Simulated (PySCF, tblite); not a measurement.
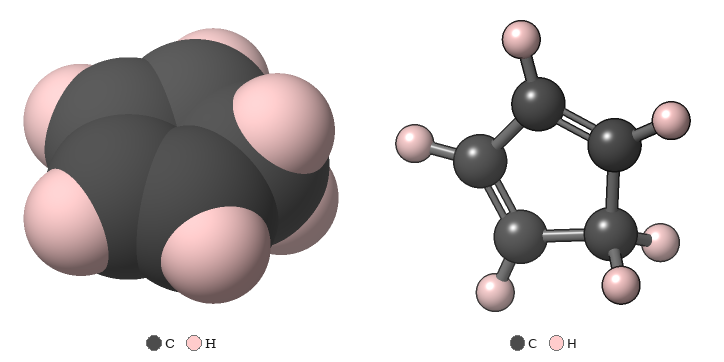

Two views of one molecule.

The computed structure is the end point of a GFN2-xTB optimisation. A GFN2-xTB frequency run at this geometry shows a minimum.

Describe the molecule.

Formula C5H6. Its SMILES string is `C1=CCC=C1`. Independent rings (smallest set): 1 of 5 members. Among its groups: alkene. Coordination: 4 C trigonal planar; 1 C tetrahedral.

The parts below concern this one geometry. Atoms keep their numbers from picture to picture.

**Geometry**

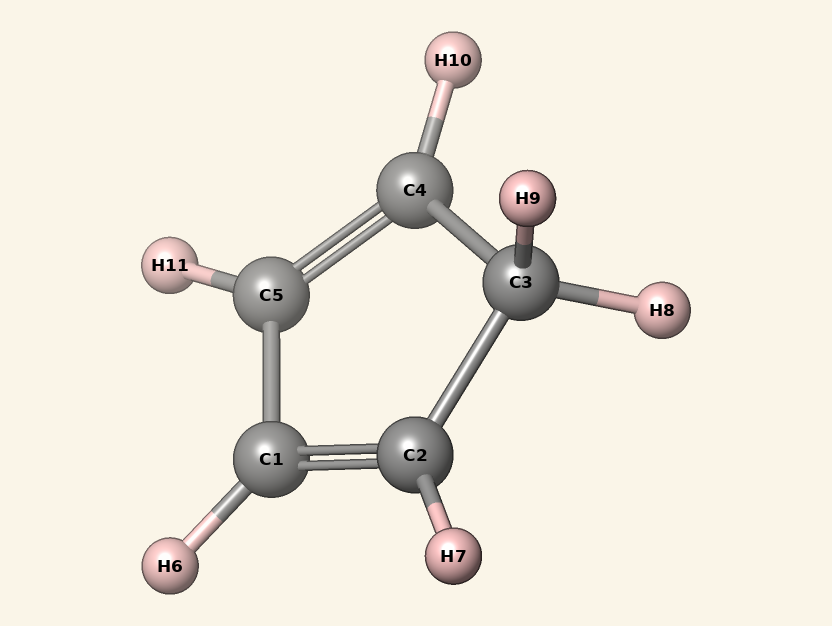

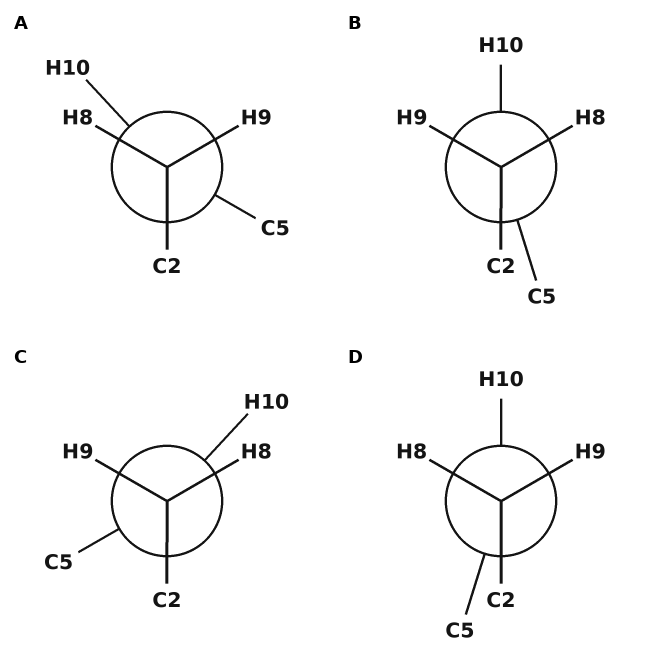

Atoms fade into the background with distance from the viewer. Bonds that would overlap in a projection are set slightly apart. A GFN2-xTB frequency run at this geometry shows a minimum.

Which Newman projection shows the view along C3–C4, with C3 in front?

B. The torsion angle C2–C3–C4–C5 is 0°, synperiplanar (eclipsed).

**Ring current**

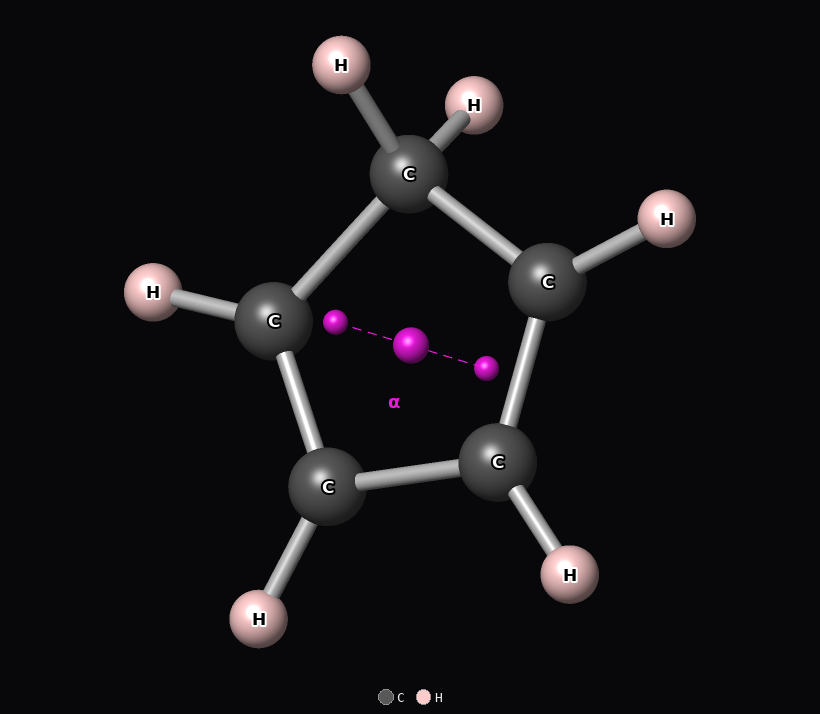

The small points mark where nucleus-independent chemical shifts (NICS) were computed: at the centre of each lettered ring and 1 Å above and below it. A GFN2-xTB frequency run at this geometry shows a minimum. Properties computed with GIAO PBE0/pcSseg-1 NMR shielding, non-relativistic, gas phase (PySCF 2.14.0).

Give NICS(0), NICS(1) and the out-of-plane component NICS(1)zz for each ring (means of the two sides).

```
ring  members  NICS(0)  NICS(1)  NICS(1)zz
   α       C5     −3.3     −6.0      −13.3
```

Values in ppm.

**Electronic properties**

A GFN2-xTB frequency run at this geometry shows a minimum. Level of theory: PBE0/pcSseg-1, gas phase (PySCF 2.14.0).

Predict the main results.

- dipole moment: 0.53 D
- HOMO energy (Kohn–Sham orbital): −6.36 eV
- LUMO energy (Kohn–Sham orbital): −0.47 eV
- HOMO–LUMO gap: 5.89 eV

**NMR shielding**

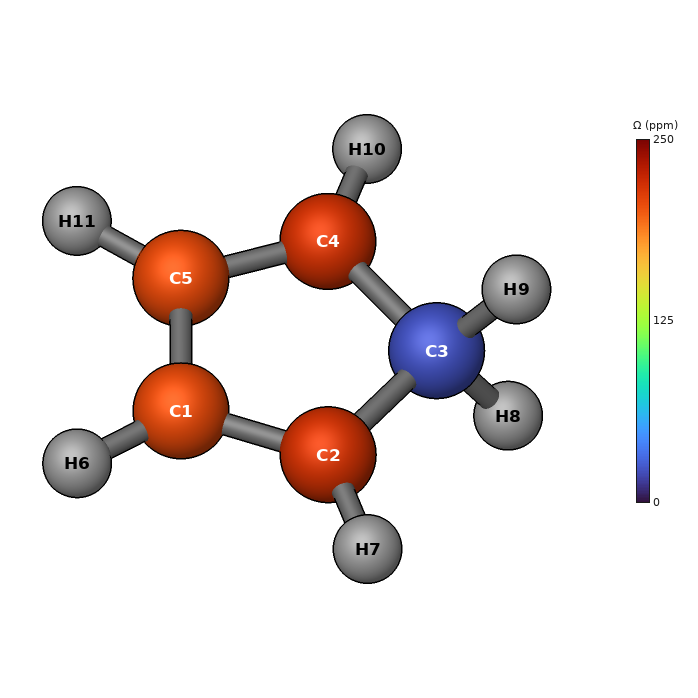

The C atoms are coloured by the span of their shielding tensor. A GFN2-xTB frequency run at this geometry shows a minimum. Properties computed with GIAO PBE0/pcSseg-1 NMR shielding, non-relativistic, gas phase (PySCF 2.14.0). Principal shieldings σ11 ≤ σ22 ≤ σ33, span Ω = σ33 − σ11, skew κ = 3(σiso − σ22)/Ω.

Give the shielding tensors of the C atoms.

```json
{"atom": "C1, C5", "σ11": "−57.7", "σ22": "51.0", "σ33": "147.9", "σiso": "47.1", "Ω": "205.6", "κ": "−0.06"}
{"atom": "C2, C4", "σ11": "−60.9", "σ22": "41.6", "σ33": "155.2", "σiso": "45.3", "Ω": "216.0", "κ": "0.05"}
{"atom": "C3", "σ11": "129.2", "σ22": "142.1", "σ33": "152.5", "σiso": "141.3", "Ω": "23.4", "κ": "−0.10"}
```

Shieldings and span in ppm.

One of the runs behind this, the PBE0/pcSseg-1 NMR shielding run (11 atoms in its input), took 6.9 s (wall time) on one thread (processor not recorded).
